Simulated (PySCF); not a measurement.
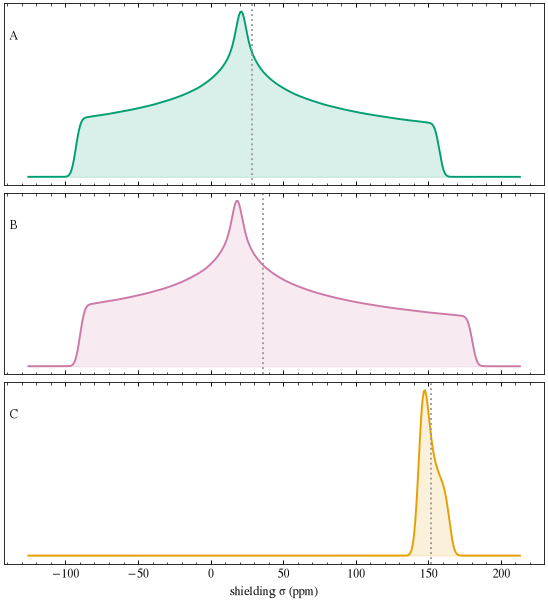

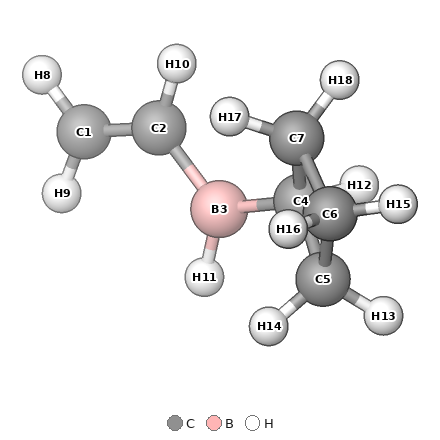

Static powder patterns (¹³C) from GIAO shielding tensors of C₆H₁₁B, SMILES C=CBC1CCC1, PBE0/pcSseg-1 in PySCF 2.14.0, at a GFN2-xTB geometry (no frequency check); absolute shielding, one fixed geometry of the isolated molecule without any motion, no dipolar terms. The dotted line is the isotropic value; skew is 3(σiso − σ22)/span.

### The panels belong to C1, C2 and C4. Which is which?

panel A: C1, σ11, σ22, σ33 = −93, 21, 158 ppm, isotropic 29, span 250 ppm, skew 0.09; panel B: C2, σ11, σ22, σ33 = −90, 18, 180 ppm, isotropic 36, span 270 ppm, skew 0.20; panel C: C4, σ11, σ22, σ33 = 143, 147, 165 ppm, isotropic 152, span 22 ppm, skew 0.61.

Caveats: the tight-binding geometry is rougher than a DFT one and adds to the error; one conformer of a flexible molecule.

Cost: the PBE0/pcSseg-1 NMR shielding run behind this (18 atoms in its input) took 30 s (wall time) on one thread of Arm Neoverse V1, with a peak memory of 0.85 GiB. The host was shared with other jobs, which can slow a run.
